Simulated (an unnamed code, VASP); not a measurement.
**Cross-check of AsP between VASP and the unnamed code**

Wanted: the spread between two codes on one cell, functional and k mesh. The cell is generated by rule, not measured, and may not be a known phase. The cell is taken from a series of VASP runs on this material, whose earlier steps may have relaxed, scaled or displaced it; both programs get it as it stands. Valence electrons are named where the data sets of a main pair hold unlike numbers.

Method: plane waves, with VASP 6.6.1 beside it; band structure at PBE and band structure at PBE, spin-orbit coupling, in the unnamed code.

The structure was built from a prototype and need not be the compound's stable phase.

## (1) Set-up

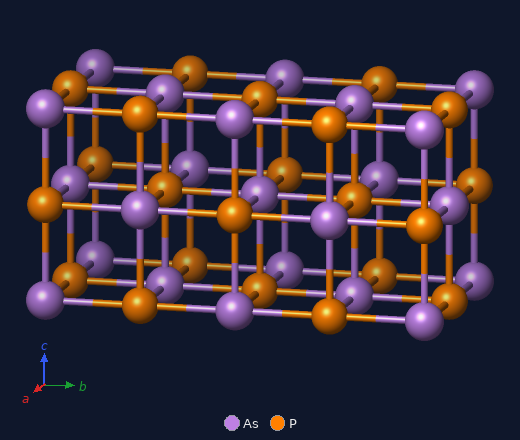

Start, viewed slightly off an axis; arsenic purple, phosphorus orange. 1×2×1 cells are drawn. This picture shows the conventional cell, with its axes. Some periodic images of atoms are drawn too.

## (2) VASP: band structure, PBE

With cell and atoms fixed, the geometry can't cause a difference; cores, projectors, grids and the points listed under the comparison can.

Lines of VASP's logs that name or quote its potential files are left out.

INCAR

```
SYSTEM = AsP
PREC = Accurate
ENCUT = 400
EDIFF = 1E-06
NELM = 100
ISMEAR = 0
SIGMA = 0.02
LREAL = .FALSE.
ALGO = Normal
GGA = PE
NBANDS = 17
LORBIT = 11
LWAVE = .FALSE.
LCHARG = .FALSE.
KPAR = 4
ISIF = 2
```

POSCAR

```
AsP
1.0
    0.0000000000      2.6500000000      2.6500000000
    2.6500000000      0.0000000000      2.6500000000
    2.6500000000      2.6500000000      0.0000000000
As P
1 1
Direct
    0.0000000000      0.0000000000      0.0000000000
    0.5000000000      0.5000000000      0.5000000000
```

KPOINTS

```
Automatic mesh
0
Gamma
14 14 14
0 0 0
```

KPOINTS_OPT

```
Line mode
24
Line-mode
Reciprocal
  0.00000000   0.00000000   0.00000000 GAMMA
  0.50000000   0.00000000   0.50000000 X

  0.50000000   0.00000000   0.50000000 X
  0.50000000   0.25000000   0.75000000 W

  0.50000000   0.25000000   0.75000000 W
  0.37500000   0.37500000   0.75000000 K

  0.37500000   0.37500000   0.75000000 K
  0.00000000   0.00000000   0.00000000 GAMMA

  0.00000000   0.00000000   0.00000000 GAMMA
  0.50000000   0.50000000   0.50000000 L

  0.50000000   0.50000000   0.50000000 L
  0.62500000   0.25000000   0.62500000 U

  0.62500000   0.25000000   0.62500000 U
  0.50000000   0.25000000   0.75000000 W

  0.50000000   0.25000000   0.75000000 W
  0.50000000   0.50000000   0.50000000 L

  0.50000000   0.50000000   0.50000000 L
  0.37500000   0.37500000   0.75000000 K

  0.62500000   0.25000000   0.62500000 U
  0.50000000   0.00000000   0.50000000 X
```

The projector-augmented-wave data sets are As and P (PBE family, release 64).

Launch:

```
mpirun -np 4 vasp_std
```

Numbers of over 12 decimals in the logs are rounded to 6 here.

Log:

```text
[banner, memory and clock lines left out]
running    4 mpi-ranks, on    1 nodes
 distrk:  each k-point on    1 cores,    4 groups
 distr:  one band on    1 cores,    1 groups

 POSCAR found type information on POSCAR AsP
 POSCAR found :  2 types and       2 ions
 LDA part: xc-table for (Slater+PW92), standard interpolation
 POSCAR, INCAR and KPOINTS ok, starting setup
 FFT: planning ... GRIDC
 FFT: planning ... GRID_SOFT
 FFT: planning ... GRID
 WAVECAR not read
 entering main loop
       N       E                     dE             d eps       ncg     rms          rms(c)
DAV:   1     0.146117977783E+02    0.14612E+02   -0.35124E+03  3544   0.408E+02
DAV:   2    -0.895754089915E+01   -0.23569E+02   -0.22613E+02  4838   0.855E+01
DAV:   3    -0.971224987295E+01   -0.75471E+00   -0.75136E+00  4185   0.122E+01
DAV:   4    -0.971486484961E+01   -0.26150E-02   -0.26147E-02  4617   0.896E-01
DAV:   5    -0.971487426932E+01   -0.94197E-05   -0.94193E-05  4256   0.553E-02    0.399E+00
DAV:   6    -0.968314971230E+01    0.31725E-01   -0.18315E-01  4114   0.107E+00    0.239E+00
DAV:   7    -0.968671213840E+01   -0.35624E-02   -0.86933E-03  4070   0.454E-01    0.108E+00
DAV:   8    -0.968817537414E+01   -0.14632E-02   -0.12724E-03  3877   0.179E-01    0.103E-01
DAV:   9    -0.968822889390E+01   -0.53520E-04   -0.19381E-04  4564   0.447E-02    0.376E-02
DAV:  10    -0.968824940239E+01   -0.20508E-04   -0.55131E-05  3791   0.324E-02    0.110E-02
DAV:  11    -0.968824962493E+01   -0.22254E-06   -0.17315E-06  4496   0.625E-03
   1 F= -.96882496E+01 E0= -.96881478E+01  d E =-.203716E-03
 Start KPOINTS_OPT (optional k-point list driver)
k-point batch [1-104\240]
       N       E                     dE             ncg
DAV:   1     0.297413229276E+04   -0.22375E+05     3536
DAV:   2     0.435682901489E+03   -0.25384E+04     4689
DAV:   3     0.356043854519E+03   -0.79639E+02     4303
DAV:   4     0.355766955400E+03   -0.27690E+00     4639
DAV:   5     0.355765954950E+03   -0.10004E-02     4502
DAV:   6     0.355765949546E+03   -0.54040E-05     4580
DAV:   7     0.355765949463E+03   -0.83334E-07     3651
[...]
k-point batch [209-240\240]
       N       E                     dE             ncg
DAV:   1     0.246223755387E+05   -0.10046E+05     1088
DAV:   2     0.238731124887E+05   -0.74926E+03     1461
DAV:   3     0.238534785016E+05   -0.19634E+02     1461
DAV:   4     0.238534103077E+05   -0.68194E-01     1344
DAV:   5     0.238534100400E+05   -0.26772E-03     1478
DAV:   6     0.238534100384E+05   -0.15862E-05     1342
DAV:   7     0.238534100383E+05   -0.16782E-07     1198
```

Hardware: 4 MPI ranks of AMD EPYC 7R43 (Zen 3), shared host.

Parts of OUTCAR (step 2):

```text
ion  position               nearest neighbor table
   1  0.000  0.000  0.000-   2 2.65   2 2.65   2 2.65   2 2.65   2 2.65   2 2.65
   2  0.500  0.500  0.500-   1 2.65   1 2.65   1 2.65   1 2.65   1 2.65   1 2.65

  LATTYP: Found a face centered cubic cell.
 ALAT       =     5.3000000000

 Subroutine GETGRP returns: Found 48 space group operations
 (whereof 48 operations were pure point group operations)

The static configuration has the point symmetry O_h .

 Found    104 irreducible k-points:

   k-points           NKPTS =    104   k-points in BZ     NKDIM =    104   number of bands    NBANDS=     17

   dimension x,y,z NGX =    24 NGY =   24 NGZ =   24
   dimension x,y,z NGXF=    48 NGYF=   48 NGZF=   48

   ENCUT  =  400.0 eV  29.40 Ry    5.42 a.u.   6.11  6.11  6.11*2*pi/ulx,y,z

   NELECT =      10.0000    total number of electrons

 k-points in reciprocal lattice and weights: Automatic mesh
   0.00000000  0.00000000  0.00000000       0.000
   0.07142857  0.00000000  0.00000000       0.003
   0.14285714  0.00000000  0.00000000       0.003
   0.21428571  0.00000000  0.00000000       0.003
   0.28571429  0.00000000  0.00000000       0.003
   0.35714286  0.00000000  0.00000000       0.003
   0.42857143  0.00000000  0.00000000       0.003
   0.50000000  0.00000000  0.00000000       0.001
   0.07142857  0.07142857  0.00000000       0.002
[...]
-0.28571429  0.42857143  0.21428571       0.009
  -0.28571429  0.50000000  0.21428571       0.004

 average (electrostatic) potential at core
       1 -48.8156       2 -82.5940

 E-fermi :   6.5230

 k-point     1 :       0.0000    0.0000    0.0000
  band No.  band energies     occupation
      1      -8.3413      2.00000
      2       2.3353      2.00000
      3       4.6541      2.00000
      4       4.6541      2.00000
      5       4.6541      2.00000
      6      10.7077      0.00000
      7      10.7077      0.00000
      8      10.7077      0.00000
      9      12.1391      0.00000
     10      12.1391      0.00000
    ...

 k-point     2 :       0.0714    0.0000    0.0000
  band No.  band energies     occupation
      1      -8.2687      2.00000
      2       1.8514      2.00000
      3       4.6564      2.00000
      4       4.6564      2.00000
      5       4.9730      2.00000
      6      10.2816      0.00000
      7      10.2816      0.00000
      8      10.4997      0.00000
      9      12.1721      0.00000
     10      12.2911      0.00000
    ...

 k-point     3 :       0.1429    0.0000    0.0000
  band No.  band energies     occupation
      1      -8.0513      2.00000
      2       0.8325      2.00000
      3       4.6719      2.00000
      4       4.6719      2.00000
      5       5.5103      2.00000
      6       9.4137      0.00000
      7       9.4137      0.00000
      8       9.9857      0.00000
      9      12.3607      0.00000
     10      12.7332      0.00000
    ...

  Total       -0.9665100     -0.9665100     -0.9665100      0.0000000      0.0000000     -0.0000000
  in kB      -41.6053610    -41.6053610    -41.6053610      0.0000000      0.0000000     -0.0000000
  external PRESSURE =     -41.6053610 kB  Pullay stress =       0.0000000 kB

  energy-cutoff  :      400.00
  volume of cell :       37.22
      direct lattice vectors                 reciprocal lattice vectors
     0.000000000  2.650000000  2.650000000    -0.188679245  0.188679245  0.188679245
     2.650000000  0.000000000  2.650000000     0.188679245 -0.188679245  0.188679245
     2.650000000  2.650000000  0.000000000     0.188679245  0.188679245 -0.188679245

 POSITION                                       TOTAL-FORCE (eV/Angst)
 -----------------------------------------------------------------------------------
      0.00000      0.00000      0.00000         0.000000      0.000000     -0.000000
      2.65000      2.65000      2.65000        -0.000000     -0.000000      0.000000
 -----------------------------------------------------------------------------------
    total drift:                                0.000000     -0.000000     -0.000000

  FREE ENERGIE OF THE ION-ELECTRON SYSTEM (eV)
  ---------------------------------------------------
  free  energy   TOTEN  =        -9.6882496249 eV

  energy  without entropy=       -9.6880459091  energy(sigma->0) =       -9.68814777

 total charge
# of ion       s       p       d       tot
------------------------------------------
    1        1.306   1.260   0.064   2.630
    2        1.098   1.285   0.000   2.382
--------------------------------------------------
tot          2.403   2.545   0.064   5.012

[... 3 further parts left out ...]
```

The run ends at a pressure of -4.16 GPa.

## (3) the unnamed code: band structure, PBE

The unnamed code runs on its default PAW (the set named soft_2) files.

The same cell, functional, mesh and smearing now go to the unnamed code, which takes its cutoff from its data sets.

input.yaml

```yaml
crystal:
  lattice:
    - [0.0, 2.65, 2.65]
    - [2.65, 0.0, 2.65]
    - [2.65, 2.65, 0.0]
  atoms:
    - { symbol: As, position: [0.0, 0.0, 0.0] }
    - { symbol: P, position: [0.5, 0.5, 0.5] }
hamiltonian:
  xc: pbe
  pseudopotentials: { kind: paw }
kpoints:
  mp_grid: { grid: [14, 14, 14] }
  band_path:
    path:
      - [0.0, 0.0, 0.0]
      - [0.17391, 0.0, 0.17391]
      - [0.34783, 0.0, 0.34783]
      - [0.5, 0.0, 0.5]
      - [0.5, 0.08696, 0.58696]
      - [0.5, 0.18478, 0.68478]
      - [0.49457, 0.25543, 0.75]
      - [0.45109, 0.29891, 0.75]
      - [0.40761, 0.34239, 0.75]
      - [0.34239, 0.34239, 0.68478]
      - [0.21196, 0.21196, 0.42391]
      - [0.08152, 0.08152, 0.16304]
      - [0.04348, 0.04348, 0.04348]
      - [0.23913, 0.23913, 0.23913]
      - [0.41304, 0.41304, 0.41304]
      - [0.5163, 0.46739, 0.5163]
      - [0.55978, 0.38043, 0.55978]
      - [0.6087, 0.28261, 0.6087]
      - [0.60326, 0.25, 0.64674]
      - [0.55978, 0.25, 0.69022]
      - [0.5163, 0.25, 0.7337]
      - [0.5, 0.30435, 0.69565]
      - [0.5, 0.3913, 0.6087]
      - [0.5, 0.47826, 0.52174]
      - [0.47283, 0.47283, 0.55435]
      - [0.42391, 0.42391, 0.65217]
      - [0.38043, 0.38043, 0.73913]
      - [0.59239, 0.18478, 0.59239]
      - [0.54891, 0.09783, 0.54891]
      - [0.5, 0.0, 0.5]
    npoints: 1
scf:
  occupations: { method: gaussian, width: 0.02 }
  n_extra_bands: 7
output:
  forces: true
  stress: true
  eigenvalues: true
  write_density: true
  write_potential: true
  elf: true
  volumetric_format: npy
```

Launch:

```
dft run input.yaml --threads 2 --pin off --max-ram 4608MiB --backend cpu --events-out ev --progress --plain --runs-dir out
```

Log:

```text
scf.n_extra_bands = 7 over 10 filled bands (N_el = 20.0): the run solves 17 bands
Engine: dft, aarch64-unknown-linux-gnu
Pseudopotentials: kind: paw
Pseudopotential: As, paw, valence charge 15, recommended cutoff 420 eV (normal), As.paw
Pseudopotential: P, paw, valence charge 5, recommended cutoff 420 eV (normal), P.paw
Functional definition: PBE
  parameter kappa = 0.804
  parameter beta = 0.066725
  exchange = pbe_x(kappa = kappa, mu = beta*pi^2/3)
  correlation = pbe_c(beta = beta)
Crystal: 2 atoms, lattice volume = 37.219 Å³
Basis set: ecut = 420 eV, 725 PW (Γ), exchange–correlation on 54×54×54 points (8 copies of the dense FFT grid, shifted against one another)
Bands: 17, of which v1, the nominal top of the filled ones, is band 10 counted from 1 (9 counted from 0)
Symmetry: 48 space group operations
Space group: Fm-3m (ITA 225), of the structure as read, at distance tolerance 3.3e-5 Å
k-points: 104 of 2744
Non-local potential: As, projectors of the file, l = 0: 2, l = 1: 2, l = 2: 3, l = 3: 1
Non-local potential: P, projectors of the file, l = 0: 2, l = 1: 2, l = 2: 2
PAW form: soft (Blöchl's): semilocal exchange-correlation on the pseudo side does not see the compensation charge
PAW one-centre angular grid: As, 590 points (default); XC on 64 Gauss nodes
PAW one-centre angular grid: P, 110 points (default); XC on 64 Gauss nodes
Initial density: superposition of atomic densities (neutral atoms: chi_scale 0, normalization atom), corrected by the library's trained network
Initial wavefunctions: pseudopotential atomic-orbital guess
Functional: x = pbe(κ = 0.804, μ = 0.219515), c = pbe(β = 0.066725)
SCF iter   1: F=—  HF=-5611.463205 eV  |F-HF|=—  |Δ(HF+E_count)|=         —  Δρ=1.91e-3  dr2=2.25e-3  ethr=1.77e-3  ⟨swp⟩=6.3  Hψ=10840  notcnv=0  defer=3
preconditioner: auto → Kerker (q_TF=auto, 2.460 Å⁻¹)  [metal: Δε(μ)=0.007 eV  Ē_g=13.052 eV  σ=0.020 eV  W_gap=0.18  n_scr=14 (ndim 8)  ℏωp=19.2 eV  f_vac=0.000  D(μ)=1.07/eV (n_scr^D=8)]
SCF iter   2: F=—  HF=-5611.462417 eV  |F-HF|=—  |Δ(HF+E_count)|=   7.88e-4  Δρ=1.18e-3  dr2=8.99e-4  ethr=1.12e-5  ⟨swp⟩=2.2  Hψ=3328  notcnv=0  defer=170
SCF iter   3: F=—  HF=-5611.462315 eV  |F-HF|=—  |Δ(HF+E_count)|=   1.02e-4  Δρ=2.46e-4  dr2=3.31e-5  ethr=4.50e-6  ⟨swp⟩=2.7  Hψ=2769  notcnv=0  defer=170
SCF iter   4: F=—  HF=-5611.462294 eV  |F-HF|=—  |Δ(HF+E_count)|=   2.07e-5  Δρ=1.53e-4  dr2=1.16e-5  ethr=1.65e-7  ⟨swp⟩=2.1  Hψ=2434  notcnv=0  defer=170
SCF iter   5: F=—  HF=-5611.462296 eV  |F-HF|=—  |Δ(HF+E_count)|=   1.98e-6  Δρ=5.26e-5  dr2=1.05e-6  ethr=5.78e-8  ⟨swp⟩=2.0  Hψ=2577  notcnv=0  defer=170
SCF iter   6: F=-5611.462296 eV  HF=-5611.462296 eV  |F-HF|=1.43e-9  |Δ(HF+E_count)|=   9.67e-9  Δρ=1.33e-5  dr2=7.44e-8  ethr=5.00e-10  ⟨swp⟩=13.4  Hψ=15049  notcnv=0
SCF 1 converged in 6 iterations: F = -5611.462296 eV  dr2 = 7.44e-8
  greatest PAW one-centre occupation: 0.999 electrons in one spin orbital (limit 2), on the As atom at site 0 (counted from 0), in its partial waves of l = 2
NSCF: frozen V_eff on 30 k-points
SCF converged after 6 iterations
Free energy (F): -5611.462296 eV
Harris-Foulkes:  -5611.462296 eV  (|F-HF|=1.43e-9)
Internal energy: -5611.462091 eV  (E = F + TS)
E sigma→0 (E₀):  -5611.462193 eV
Entropy (-TS):   -0.000206 eV (-0.103 meV/atom)
Fermi energy:    10.123181 eV
--- Per-component energies (eV) ---
  E_band       = -219.873846
  E_kinetic    = 170.263712
  E_local      = -1804.221396  (includes V_loc(G=0)·N_el)
  E_nonlocal   = -636.877532
  E_hartree    = 982.476809
  E_xc         = -139.833809
  E_vxc        = -138.942943  (∫ρ·V_xc dr)
  E_paw        = -2404.131943  (= ΣΔE_a)
  E_vpaw       = 224.953648  (= ΣTr[D̂ρ^β])
  E_aug_tail   = 0.000011  (compensation charges beyond the density's cutoff)
  E_ewald      = -1779.137942
  E_smearing   = -0.000206  (= −TS)
  E_closure    = -0.000000  (closes the sum)
  Σ components = -5611.462296   (vs F -5611.462296, Δ=0.00e0)
--- Forces (eV/Å), atoms counted from 1 ---
  atom   1  As     0.00000000     0.00000000     0.00000000
  atom   2  P      0.00000000    -0.00000000    -0.00000000
  max |Σ_I F_I| component: 4.67e-30 eV/Å
--- Stress (GPa, compression-positive) ---
       -4.193535       0.000000       0.000000
        0.000000      -4.193535       0.000000
       -0.000000       0.000000      -4.193535
  P = ⅓ Tr σ = -4.1935 GPa (-41.935 kbar)
--- Band table (eV; the first three rows and the last of 104) ---
  k-point 0: bands = [... 6 lower, 5.9325, 8.2546, 8.2546, 8.2546, 14.3077, 14.3077, 14.3077, 15.7384, ... 3 higher]
  k-point 1: bands = [... 6 lower, 5.4492, 8.2571, 8.2571, 8.5731, 13.8814, 13.8814, 14.0996, 15.7720, ... 3 higher]
  k-point 2: bands = [... 6 lower, 4.4311, 8.2727, 8.2727, 9.1101, 13.0135, 13.0135, 13.5856, 15.9614, ... 3 higher]
  k-point 103: bands = [... 6 lower, 0.2213, 3.8798, 4.4349, 9.4590, 11.4286, 15.5673, 17.1757, 17.2022, ... 3 higher]
```

It took 4.8 s on 2 threads of Arm Neoverse N1, shared host; peak memory 0.33 GiB; 8.9 s of CPU time.

Reading the cycles: dr2 is the Hartree energy of the density residual (eV), the measure of convergence; HF is the Harris–Foulkes estimate of the energy, which meets the free energy F at convergence.

## (4) Differences

Known differences besides the potentials themselves: the data sets hold 20 valence electrons in the unnamed code (on its default PAW (the set named soft_2) files) and 10 in VASP; the cutoff is 420 eV in the unnamed code and 400 eV in VASP; VASP leaves aspherical gradient terms in its spheres out (LASPH is not set), the unnamed code keeps them. Total energies have different zeros and are not compared.

Both answers:

```
      quantity  unnamed  VASP  difference
pressure (GPa)   -4.19  -4.16       -0.03
```

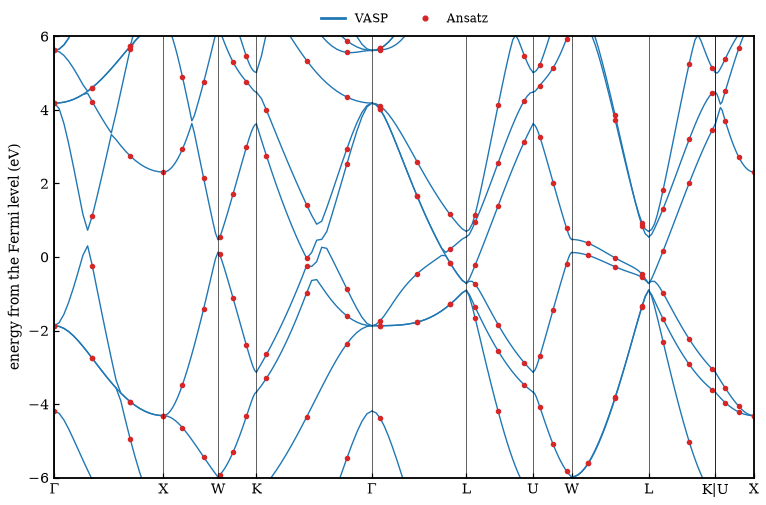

Bands from VASP (lines) and levels from the unnamed code (dots). Dots without a line are higher empty bands that the VASP plot leaves out.

Levels from 3 eV below to 2 eV above the Fermi level differ by 1 meV r.m.s. and 2 meV at most; each VASP level is matched to the nearest of the unnamed code, which flatters the figure a little. The unnamed code's pressure holds a Pulay correction of 0.02 GPa; VASP's holds none.

## (5) What the set-up changes

Further runs change the set-up of one program: the unnamed code's method, potentials or start, or VASP's data sets, cutoff or form of LDA. The table gives that difference for each run.

```
                              run  pressure (GPa)
                         as above          -0.033
The unnamed code's all-electron LAPW method          -0.020
```

The further unnamed-code run took 20 s on 2 threads of Arm Neoverse N1, shared host.

(Part 1 of 2 ends here.)

[Lines on the potential files, build, host, timing and source positions are cut from VASP's logs without a mark.]

[Logs are printed without paths, hosts, clocks, repeated set-up lines and the standing remarks that a program may print on its own settings, such as how far it seeks lower states.]

[Hosts, paths, dates, database ids (printed as entryN), source tags and the programs' standing remarks are cut or masked in the printed files.]
